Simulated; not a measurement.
## The 1T-PdTe2 monolayer under a gate

Wanted: Fermi level and gate voltage of the 1T-PdTe2 monolayer as it is charged.

Main program and level: unnamed code; plane-wave DFT, PBE-D3(BJ), built-in PAW.

### Step 1. The starting structure

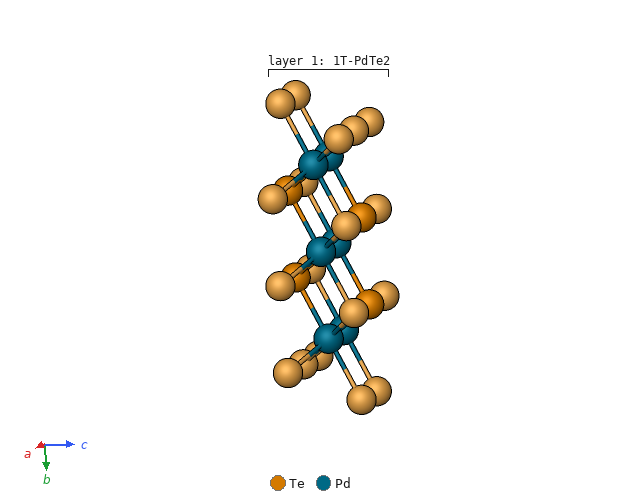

Start, viewed from the side, with the c axis across the page; tellurium orange, palladium blue. 1×2×1 cells are drawn. Some periodic images of atoms are drawn too.

The cell holds 3 atoms: 2 Te and 1 Pd. Cell: a = 4.030 Å, b = 4.030 Å, c = 36.041 Å, α = 90.0°, β = 90.0°, γ = 120.0°. Vacuum lies along c.

### Step 2. Relaxation

The starting cell is a guess, so the in-plane lattice and the atoms are relaxed first, with the slab cut off from its images along the normal.

input.yaml reads:

```yaml
crystal:
  lattice:
    - [4.03, 0.0, 0.0]
    - [-2.015, 3.4900823773, 0.0]
    - [0.0, 0.0, 36.0409979678]
  atoms:
    - { symbol: Te, position: [0.6666666667, 0.3333333333, 0.4647485071] }
    - { symbol: Pd, position: [0.0, 0.0, 0.5] }
    - { symbol: Te, position: [0.3333333333, 0.6666666667, 0.5352514929] }
  periodic: [true, true, false]
kpoints:
  mp_grid: { grid: [12, 12, 1] }
hamiltonian:
  xc: pbe
  dispersion: d3bj
scf:
  occupations: { method: fermi_dirac, width: 0.05 }
  convergence: { dr2_threshold: 1.0e-09 }
relax:
  f_tol: 0.004
  max_steps: 90
  cell: {}
output:
  write_potential: true
  write_density: true
  volumetric_format: npy
```

The run is started by

```sh
$ dft run input.yaml --threads 4 --pin off --max-ram 16384MiB --backend cpu --events-out ev --progress --plain --runs-dir out
```

Numbers of over 12 decimals in the logs are rounded to 6 here.

The log of the run:

```text
Warning: relax.cell: scf.convergence.dr2_threshold = 1e-9 eV is looser than the 1.90746711664e-10 eV advised for a relaxation that steers and ends on the stress (1e-10 eV for each atom of the cell: 3, times the square of relax.cell.stress_2d_tol = 0.05 N/m over 12.5 Å (the atoms' height at the walk's start and 5 Å past either face), 3.987e-2 GPa, over a crystal's default 0.05). What an SCF threshold leaves in a stress goes as its square root, and in the free energy as the threshold itself, and one threshold admits the most on a small cell: [figures from the program's tests cut] Set scf.convergence.dr2_threshold to 1.90746711664e-10 eV or tighter. [rest of the remark cut]
Engine: dft, aarch64-unknown-linux-gnu
Pseudopotentials: kind: paw
Pseudopotential: Te, paw, valence charge 16, recommended cutoff 420 eV (normal), Te.paw
Pseudopotential: Pd, paw, valence charge 18, recommended cutoff 420 eV (normal), Pd.paw
Functional definition: PBE
  parameter kappa = 0.804
  parameter beta = 0.066725
  exchange = pbe_x(kappa = kappa, mu = beta*pi^2/3)
  correlation = pbe_c(beta = beta)
Crystal: 3 atoms, lattice volume = 506.918 Å³
Basis set: ecut = 420 eV, 9961 PW (Γ), exchange–correlation on 54×54×486 points (8 copies of the dense FFT grid, shifted against one another)
Bands: 30, of which v1, the nominal top of the filled ones, is band 25 counted from 1 (24 counted from 0)
Symmetry: 12 space group operations
Space group: P-3m1 (ITA 164), of the structure as read, at distance tolerance 8.0e-5 Å
k-points: 19 of 144
Non-local potential: Te, projectors of the file, l = 0: 2, l = 1: 2, l = 2: 2, l = 3: 2
Non-local potential: Pd, projectors of the file, l = 0: 2, l = 1: 2, l = 2: 2, l = 3: 1
PAW form: soft (Blöchl's): semilocal exchange-correlation on the pseudo side does not see the compensation charge
PAW one-centre angular grid: Te, 590 points (default); XC on 64 Gauss nodes
PAW one-centre angular grid: Pd, 590 points (default); XC on 64 Gauss nodes
Initial density: superposition of atomic densities (neutral atoms: chi_scale 0, normalization atom), corrected by the library's trained network
Initial wavefunctions: pseudopotential atomic-orbital guess
Functional: x = pbe(κ = 0.804, μ = 0.219515), c = pbe(β = 0.066725)
SCF iter   1: F=—  HF=-20934.372994 eV  |F-HF|=—  |Δ(HF+E_count)|=         —  Δρ=1.49e-3  dr2=1.63e-2  ethr=1.77e-3  ⟨swp⟩=17.4  Hψ=4300  notcnv=0
preconditioner: auto → LDOS  [insulator: Δε(μ)=0.411 eV  Ē_g=8.320 eV  σ=0.050 eV  W_gap=0.97  n_scr=50 (ndim 8)  ℏωp=7.7 eV  f_vac=0.813  D(μ)=0.09/eV (n_scr^D=2)  ε∞_Penn≈1.9  β→1.0]
SCF iter   2: F=—  HF=-20934.373855 eV  |F-HF|=—  |Δ(HF+E_count)|=   8.61e-4  Δρ=2.45e-3  dr2=4.74e-2  ethr=3.26e-5  ⟨swp⟩=4.4  Hψ=1786  notcnv=0  defer=1
SCF iter   3: F=—  HF=-20934.366996 eV  |F-HF|=—  |Δ(HF+E_count)|=   6.86e-3  Δρ=3.29e-4  dr2=6.83e-4  ethr=3.26e-5  ⟨swp⟩=3.6  Hψ=1218  notcnv=0  defer=1
SCF iter   4: F=—  HF=-20934.366944 eV  |F-HF|=—  |Δ(HF+E_count)|=   5.21e-5  Δρ=4.30e-5  dr2=1.22e-5  ethr=1.37e-6  ⟨swp⟩=3.3  Hψ=1143  notcnv=0  defer=1
SCF iter   5: F=—  HF=-20934.366923 eV  |F-HF|=—  |Δ(HF+E_count)|=   2.08e-5  Δρ=2.57e-5  dr2=4.85e-6  ethr=2.45e-8  ⟨swp⟩=3.8  Hψ=1307  notcnv=0  defer=1
SCF iter   6: F=—  HF=-20934.367046 eV  |F-HF|=—  |Δ(HF+E_count)|=   1.23e-4  Δρ=7.70e-6  dr2=3.14e-7  ethr=9.70e-9  ⟨swp⟩=3.5  Hψ=1255  notcnv=0  defer=1
SCF iter   7: F=—  HF=-20934.367046 eV  |F-HF|=—  |Δ(HF+E_count)|=   6.27e-8  Δρ=1.39e-6  dr2=1.09e-8  ethr=6.29e-10  ⟨swp⟩=2.2  Hψ=1001  notcnv=0  defer=1
SCF iter   8: F=—  HF=-20934.367046 eV  |F-HF|=—  |Δ(HF+E_count)|=   2.40e-8  Δρ=4.53e-7  dr2=1.50e-9  ethr=2.17e-11  ⟨swp⟩=3.8  Hψ=1327  notcnv=0  defer=1
SCF iter   9: F=-20934.367046 eV  HF=-20934.367046 eV  |F-HF|=3.86e-10  |Δ(HF+E_count)|=   1.60e-9  Δρ=5.96e-8  dr2=2.32e-11  ethr=2.00e-12  ⟨swp⟩=11.9  Hψ=4086  notcnv=0
SCF 1 converged in 9 iterations: F = -20934.367046 eV  dr2 = 2.32e-11
  greatest PAW one-centre occupation: 0.999 electrons in one spin orbital (limit 2), on the Pd atom at site 1 (counted from 0), in its partial waves of l = 0
relax step   1: F+E_penalty+E_count = -20934.36704590 eV  Δ(F+E_penalty+E_count) = +0.000e0 eV  max|allowed force component| = 9.403e-1 eV/Å  Δτ_max = 0.0000 Å  P = +1.467 N/m  Ω = 506.918 Å³  fix = [c, alpha, beta]  reactions: c +0.000 N/m  (9 SCF iters, accepted)
Crystal: 3 atoms, lattice volume = 506.182 Å³
Basis set: ecut = 420 eV, 9925 PW (Γ), exchange–correlation on 54×54×486 points (8 copies of the dense FFT grid, shifted against one another)
Initial density: handed on by an earlier stage of this run
Initial wavefunctions: those handed on with the density
iter 1 solved again at ethr=6.05e-5 eV; its pass at ethr=3.10e-3 eV (dr2=3.02e-2 eV) is discarded
SCF iter   1: F=—  HF=-20934.390256 eV  |F-HF|=—  |Δ(HF+E_count)|=         —  Δρ=3.61e-3  dr2=3.26e-2  ethr=6.05e-5  ⟨swp⟩=3.1  Hψ=4126  notcnv=0
preconditioner: auto → LDOS  [metal: Δε(μ)=0.101 eV  Ē_g=7.881 eV  σ=0.050 eV  W_gap=0.43  n_scr=50 (ndim 8)  ℏωp=7.7 eV  f_vac=0.801  D(μ)=0.66/eV (n_scr^D=4)  β→1.0]
SCF iter   2: F=—  HF=-20934.396178 eV  |F-HF|=—  |Δ(HF+E_count)|=   5.92e-3  Δρ=1.62e-3  dr2=3.71e-2  ethr=6.05e-5  ⟨swp⟩=4.1  Hψ=1356  notcnv=0  defer=1
SCF iter   3: F=—  HF=-20934.389974 eV  |F-HF|=—  |Δ(HF+E_count)|=   6.20e-3  Δρ=9.33e-4  dr2=1.12e-2  ethr=6.05e-5  ⟨swp⟩=3.7  Hψ=1299  notcnv=0
SCF iter   4: F=—  HF=-20934.388552 eV  |F-HF|=—  |Δ(HF+E_count)|=   1.42e-3  Δρ=2.40e-4  dr2=8.24e-4  ethr=2.23e-5  ⟨swp⟩=2.3  Hψ=869  notcnv=0  defer=1
SCF iter   5: F=—  HF=-20934.388385 eV  |F-HF|=—  |Δ(HF+E_count)|=   1.66e-4  Δρ=6.04e-5  dr2=3.06e-5  ethr=1.65e-6  ⟨swp⟩=3.4  Hψ=1180  notcnv=0  defer=1
SCF iter   6: F=—  HF=-20934.388420 eV  |F-HF|=—  |Δ(HF+E_count)|=   3.46e-5  Δρ=1.32e-5  dr2=1.21e-6  ethr=6.11e-8  ⟨swp⟩=3.1  Hψ=1014  notcnv=0  defer=1
SCF iter   7: F=—  HF=-20934.388535 eV  |F-HF|=—  |Δ(HF+E_count)|=   1.15e-4  Δρ=4.01e-6  dr2=7.56e-8  ethr=2.42e-9  ⟨swp⟩=3.5  Hψ=1232  notcnv=0  defer=1
SCF iter   8: F=—  HF=-20934.388535 eV  |F-HF|=—  |Δ(HF+E_count)|=   6.95e-8  Δρ=7.84e-7  dr2=1.84e-9  ethr=1.51e-10  ⟨swp⟩=3.7  Hψ=1304  notcnv=0  defer=1
SCF iter   9: F=-20934.388535 eV  HF=-20934.388535 eV  |F-HF|=3.03e-9  |Δ(HF+E_count)|=   1.01e-8  Δρ=1.45e-7  dr2=9.62e-11  ethr=2.00e-12  ⟨swp⟩=11.3  Hψ=3868  notcnv=0
SCF 2 converged in 9 iterations: F = -20934.388535 eV  dr2 = 9.62e-11
relax step   2: F+E_penalty+E_count = -20934.38853478 eV  Δ(F+E_penalty+E_count) = -2.149e-2 eV  max|allowed force component| = 7.123e-1 eV/Å  Δτ_max = 0.1949 Å  P = -2.810 N/m  Ω = 506.182 Å³  energy of the carried Pulay correction = +2.672e-5 eV  fix = [c, alpha, beta]  reactions: c -0.000 N/m  (9 SCF iters, accepted)
Crystal: 3 atoms, lattice volume = 498.161 Å³
Basis set: ecut = 420 eV, 9841 PW (Γ), exchange–correlation on 54×54×486 points (8 copies of the dense FFT grid, shifted against one another)
iter 1 solved again at ethr=3.19e-5 eV; its pass at ethr=3.10e-3 eV (dr2=1.59e-2 eV) is discarded
SCF iter   1: F=—  HF=-20934.469601 eV  |F-HF|=—  |Δ(HF+E_count)|=         —  Δρ=1.55e-3  dr2=1.37e-2  ethr=3.19e-5  ⟨swp⟩=2.3  Hψ=3900  notcnv=0
preconditioner: auto → LDOS  [insulator: Δε(μ)=0.225 eV  Ē_g=8.083 eV  σ=0.050 eV  W_gap=0.78  n_scr=50 (ndim 8)  ℏωp=7.8 eV  f_vac=0.806  D(μ)=0.26/eV (n_scr^D=2)  ε∞_Penn≈1.9  β→1.0]
SCF iter   2: F=—  HF=-20934.483573 eV  |F-HF|=—  |Δ(HF+E_count)|=   1.40e-2  Δρ=3.40e-3  dr2=1.06e-1  ethr=2.75e-5  ⟨swp⟩=3.3  Hψ=1374  notcnv=0  recentre
SCF iter   3: F=—  HF=-20934.468236 eV  |F-HF|=—  |Δ(HF+E_count)|=   1.53e-2  Δρ=7.88e-4  dr2=3.31e-3  ethr=2.75e-5  ⟨swp⟩=3.4  Hψ=1493  notcnv=0  defer=1
SCF iter   4: F=—  HF=-20934.467947 eV  |F-HF|=—  |Δ(HF+E_count)|=   2.90e-4  Δρ=1.14e-4  dr2=6.64e-5  ethr=6.63e-6  ⟨swp⟩=2.4  Hψ=834  notcnv=0  defer=1
SCF iter   5: F=—  HF=-20934.467912 eV  |F-HF|=—  |Δ(HF+E_count)|=   3.48e-5  Δρ=2.87e-5  dr2=4.70e-6  ethr=1.33e-7  ⟨swp⟩=4.4  Hψ=1419  notcnv=0  defer=1
SCF iter   6: F=—  HF=-20934.468032 eV  |F-HF|=—  |Δ(HF+E_count)|=   1.20e-4  Δρ=1.01e-5  dr2=5.03e-7  ethr=9.40e-9  ⟨swp⟩=3.5  Hψ=1162  notcnv=0  defer=1
SCF iter   7: F=—  HF=-20934.468032 eV  |F-HF|=—  |Δ(HF+E_count)|=   4.14e-7  Δρ=1.25e-6  dr2=3.96e-9  ethr=1.01e-9  ⟨swp⟩=2.6  Hψ=1159  notcnv=0  defer=1
SCF iter   8: F=-20934.468032 eV  HF=-20934.468032 eV  |F-HF|=2.24e-9  |Δ(HF+E_count)|=   3.48e-8  Δρ=2.79e-7  dr2=2.46e-10  ethr=2.00e-12  ⟨swp⟩=13.0  Hψ=4557  notcnv=0
SCF 3 converged in 8 iterations: F = -20934.468032 eV  dr2 = 2.46e-10
relax step   3: F+E_penalty+E_count = -20934.46803239 eV  Δ(F+E_penalty+E_count) = -7.950e-2 eV  max|allowed force component| = 9.466e-2 eV/Å  Δτ_max = 0.0649 Å  P = -0.738 N/m  Ω = 498.161 Å³  energy of the carried Pulay correction = +3.205e-4 eV  fix = [c, alpha, beta]  reactions: c -0.000 N/m  (8 SCF iters, accepted)
[...]
relax step   4: F+E_penalty+E_count = -20934.47207874 eV  Δ(F+E_penalty+E_count) = -4.046e-3 eV  max|allowed force component| = 3.482e-2 eV/Å  Δτ_max = 0.0033 Å  P = -0.088 N/m  Ω = 493.085 Å³  energy of the carried Pulay correction = +5.088e-4 eV  fix = [c, alpha, beta]  reactions: c -0.000 N/m  (7 SCF iters, accepted)
[...]
relax step   5: F+E_penalty+E_count = -20934.47273657 eV  Δ(F+E_penalty+E_count) = -6.578e-4 eV  max|allowed force component| = 1.692e-2 eV/Å  Δτ_max = 0.0075 Å  P = -0.013 N/m  Ω = 490.893 Å³  energy of the carried Pulay correction = +5.908e-4 eV  fix = [c, alpha, beta]  reactions: c -0.000 N/m  (6 SCF iters, accepted)
[...]
relax step   6: F+E_penalty+E_count = -20934.47286388 eV  Δ(F+E_penalty+E_count) = -1.273e-4 eV  max|allowed force component| = 6.713e-4 eV/Å  Δτ_max = 0.0043 Å  P = -0.008 N/m  Ω = 489.957 Å³  energy of the carried Pulay correction = +6.258e-4 eV  fix = [c, alpha, beta]  reactions: c -0.000 N/m  (6 SCF iters, accepted)
Initial wavefunctions: pseudopotential atomic-orbital guess (no wavefunctions were taken with the density)
iter 1 solved again at ethr=2.38e-6 eV; its pass at ethr=3.10e-3 eV (dr2=1.19e-3 eV) is discarded
SCF iter   1: F=—  HF=-20934.472108 eV  |F-HF|=—  |Δ(HF+E_count)|=         —  Δρ=2.19e-5  dr2=3.71e-7  ethr=2.38e-6  ⟨swp⟩=5.1  Hψ=6047  notcnv=0
eigensolver tolerance schedule: the retry pair's looser diagonalisation over-reported the residual by 3206.31 of it (diagonalisation noise at an unbounded share of the residual, at the tolerance the schedule requests for it); recorded, not acted on — ethr = c·dr2/N_el stays at c = 1.0e-1
preconditioner: auto → LDOS  [insulator: Δε(μ)=0.130 eV  Ē_g=8.165 eV  σ=0.050 eV  W_gap=0.53  n_scr=50 (ndim 8)  ℏωp=7.9 eV  f_vac=0.805  D(μ)=0.50/eV (n_scr^D=4)  ε∞_Penn≈1.9  β→1.0]
SCF iter   2: F=—  HF=-20934.472213 eV  |F-HF|=—  |Δ(HF+E_count)|=   1.05e-4  Δρ=5.69e-6  dr2=1.64e-7  ethr=7.43e-10  ⟨swp⟩=4.8  Hψ=1790  notcnv=0
SCF iter   3: F=—  HF=-20934.472213 eV  |F-HF|=—  |Δ(HF+E_count)|=   1.46e-8  Δρ=6.84e-6  dr2=3.91e-7  ethr=3.27e-10  ⟨swp⟩=3.0  Hψ=1167  notcnv=0
SCF iter   4: F=—  HF=-20934.472213 eV  |F-HF|=—  |Δ(HF+E_count)|=   1.79e-8  Δρ=1.41e-6  dr2=1.63e-8  ethr=3.27e-10  ⟨swp⟩=2.5  Hψ=809  notcnv=0
SCF iter   5: F=—  HF=-20934.472213 eV  |F-HF|=—  |Δ(HF+E_count)|=   2.34e-9  Δρ=5.55e-7  dr2=2.07e-9  ethr=3.27e-11  ⟨swp⟩=3.1  Hψ=1207  notcnv=0
SCF iter   6: F=-20934.472213 eV  HF=-20934.472213 eV  |F-HF|=7.28e-11  |Δ(HF+E_count)|=  6.22e-10  Δρ=6.17e-8  dr2=4.48e-11  ethr=2.00e-12  ⟨swp⟩=17.5  Hψ=4574  notcnv=0
SCF 7 converged in 6 iterations: F = -20934.472213 eV  dr2 = 4.48e-11
relax step   7: F+E_penalty+E_count = -20934.47221279 eV  Δ(F+E_penalty+E_count) = +6.511e-4 eV  max|allowed force component| = 7.109e-4 eV/Å  Δτ_max = 0.0000 Å  P = -0.006 N/m  Ω = 489.957 Å³  fix = [c, alpha, beta]  reactions: c -0.000 N/m  stress off target by 6.32e-3 N/m on what of the cell is left free  SCF on the basis re-selected at this cell (its energy is not comparable with the rows above)  (6 SCF iters)
basis re-selected at this cell: Δ(F+E_penalty+E_count) = +6.511e-4 eV, ΔP = +0.002 N/m vs the last step (what re-selecting the basis moved, of the pressure what is left beyond the Pulay correction that the steps carried, after the strain that the cell walked since its last selection, with what the two solves' SCF thresholds leave and, on support functions, any second-order correction that the steps lacked; it is no m [...]
SCF converged after 6 iterations
Free energy (F): -20934.472213 eV
Harris-Foulkes:  -20934.472213 eV  (|F-HF|=7.28e-11)
Internal energy: -20934.467437 eV  (E = F + TS)
E sigma→0 (E₀):  -20934.469825 eV
Entropy (-TS):   -0.004776 eV (-1.592 meV/atom)
Fermi energy:    -4.452579 eV
--- Per-component energies (eV) ---
  E_band       = -1551.096636
  E_kinetic    = 874.251003
  E_local      = -131159.103559  (includes V_loc(G=0)·N_el)
  E_nonlocal   = -404.577239
  E_hartree    = 65323.590187
  E_xc         = -417.154044
  E_vxc        = -419.739199  (∫ρ·V_xc dr)
  E_paw        = -13074.702316  (= ΣΔE_a)
  E_vpaw       = -1089.108630  (= ΣTr[D̂ρ^β])
  E_aug_tail   = -0.000181  (compensation charges beyond the density's cutoff)
  E_ewald      = 57924.223035
  E_disp       = -0.994322  (pairwise vdW)
  E_smearing   = -0.004776  (= −TS)
  E_closure    = 0.000000  (closes the sum)
  Σ components = -20934.472213   (vs F -20934.472213, Δ=0.00e0)
--- Forces (eV/Å), atoms counted from 1 ---
  atom   1  Te     0.00000000     0.00000000    -0.00071090
  atom   2  Pd    -0.00000000     0.00000000     0.00000000
  atom   3  Te     0.00000000    -0.00000000     0.00071090
  max |Σ_I F_I| component: 1.45e-19 eV/Å
--- 2D stress c σ (N/m, compression-positive) ---
       -0.006321      -0.000000      -0.000000
        0.000000      -0.006321      -0.000000
       -0.000000      -0.000000      -0.000000
  P = ½ c Tr σ = -0.0063 N/m
--- Band table (eV; the first three rows and the last of 19) ---
  k-point 0: bands = [... 21 lower, -6.6758, -5.3875, -4.4856, -4.4856, -2.8067, -2.8067, -0.7432, -0.5182, ... 1 higher]
  k-point 1: bands = [... 21 lower, -6.7406, -5.2825, -4.8355, -4.5855, -3.2661, -2.8827, -0.5987, -0.3782, ... 1 higher]
  k-point 2: bands = [... 21 lower, -6.9552, -5.5638, -5.0051, -4.8933, -4.0826, -3.0084, -0.2929, -0.1335, ... 1 higher]
  k-point 18: bands = [... 21 lower, -7.8814, -7.1554, -6.6109, -6.6109, -4.0417, -4.0417, 0.3326, 1.8201, ... 1 higher]
  the weakly bound empty levels are not read free of the cell's end (no_gap_told)
--- Relaxed structure (6 steps of the walk, 6 accepted, 1 SCFs on fresh bases) ---
  F+E_penalty+E_count = -20934.47221279 eV   max|allowed force component| = 7.109e-4 eV/Å   (the final SCF, on the basis selected at the relaxed cell)
  cell:  # Å, volume = 489.9573 Å³
    - [3.962009, 0.0, 0]
    - [-1.981004, 3.431200, 0]
    - [0, 0, 36.0409979678]
  atoms:
    - { symbol: Te, position: [0.666667, 0.333333, 0.460904] }
    - { symbol: Pd, position: [0, 0, 0.500000] }
    - { symbol: Te, position: [0.333333, 0.666667, 0.539096] }
```

Elapsed: 59 s, on 4 threads of Arm Neoverse N1, shared host; peak memory 0.92 GiB; 3.8 min of CPU time.

Relaxation path:

| step | energy less that of the first step (eV) | largest force component (eV/Å) | volume (Å³) |
| --- | --- | --- | --- |
| 1 | 0.0000 | 0.9403 | 506.92 |
| 2 | -0.0215 | 0.7123 | 506.18 |
| 3 | -0.1010 | 0.0947 | 498.16 |
| 4 | -0.1050 | 0.0348 | 493.08 |
| 5 | -0.1057 | 0.0169 | 490.89 |
| 6 | -0.1058 | 0.0007 | 489.96 |
| 7* | -0.1052 | 0.0007 | 489.96 |

Relaxation steps marked * repeat the geometry before them on a plane-wave basis chosen anew for their cell, so energy and pressure can jump there.

The run keeps the 12 symmetry operations that it works with, so distortions that break them were not tested.

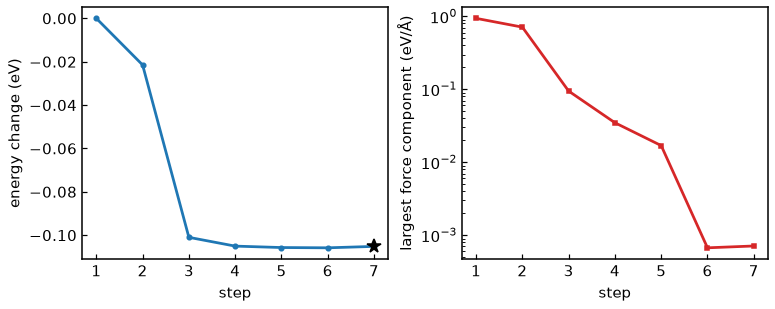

Energy and largest force along the relaxation. Stars mark steps on a basis chosen anew.

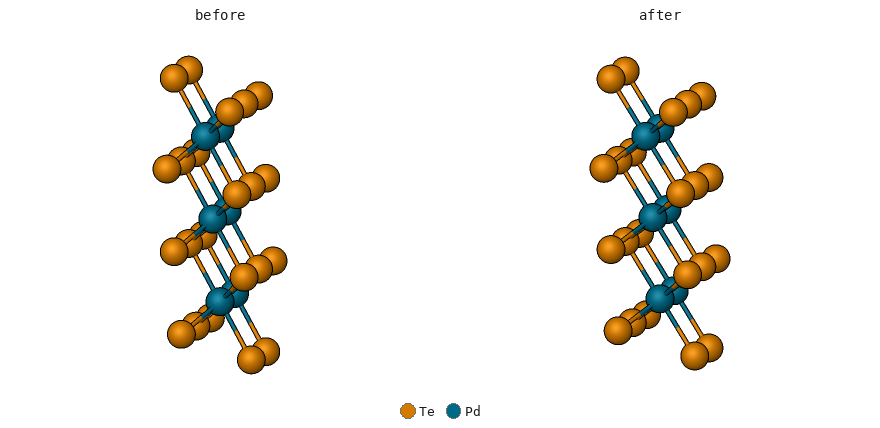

Before and after, at one scale.

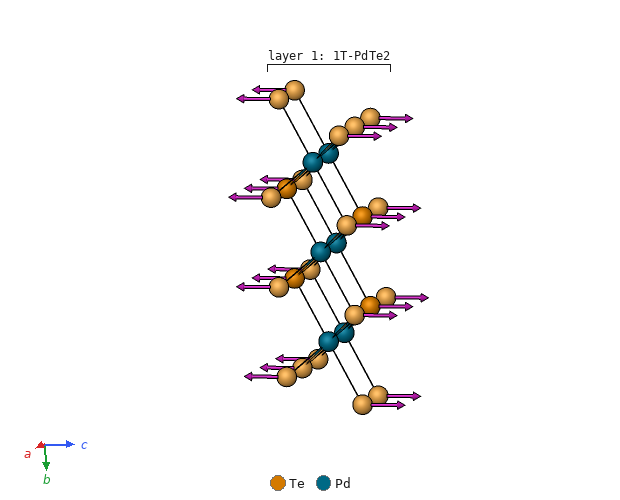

Displacements in the relaxation, exaggerated, measured against the changing cell; the longest in the cell stands for 0.14 Å. 1×2×1 cells are drawn. Some periodic images of atoms are drawn too.

```csv
cell as run,before,after,change
a (Å),4.030,3.962,-1.7 %
b (Å),4.030,3.962,-1.7 %
```

The atoms that moved most (Å, along periodic axes as changes of fractional coordinates times the final cell, across vacuum about the mean position):

```
atom     dx     dy      dz  length
 Te1  0.000  0.000  -0.139   0.139
 Te3  0.000  0.000   0.139   0.139
```

Final coordinates:

```cif
data_structure
_symmetry_space_group_name_H-M 'P 1'
_symmetry_Int_Tables_number 1
_cell_length_a 3.9620
_cell_length_b 3.9620
_cell_length_c 36.0410
_cell_angle_alpha 90.000
_cell_angle_beta 90.000
_cell_angle_gamma 120.000
_cell_volume 489.96
loop_
_atom_site_label
_atom_site_type_symbol
_atom_site_fract_x
_atom_site_fract_y
_atom_site_fract_z
_atom_site_occupancy
Te1 Te 0.66667 0.33333 0.46090 1
Pd2 Pd 0.00000 0.00000 0.50000 1
Te3 Te 0.33333 0.66667 0.53910 1
```

This step gave:

```yaml
energy_at_zero_smearing: -20934.4698 eV
```

The lattice constant a goes from 4.030 to 3.962 Å.

[end of part 1 of 3]

[Logs are printed without paths, hosts, clocks, repeated set-up lines and the standing remarks that a program may print on its own settings, such as how far it seeks lower states.]

[Hosts, paths, dates, database ids (printed as entryN), source tags and the programs' standing remarks are cut or masked in the printed files.]

[Maps of the electrostatic potential energy from the program leave out the sawtooth potential of an applied field or a dipole correction, so their vacuum need not be flat; planar profiles and work functions include it.]
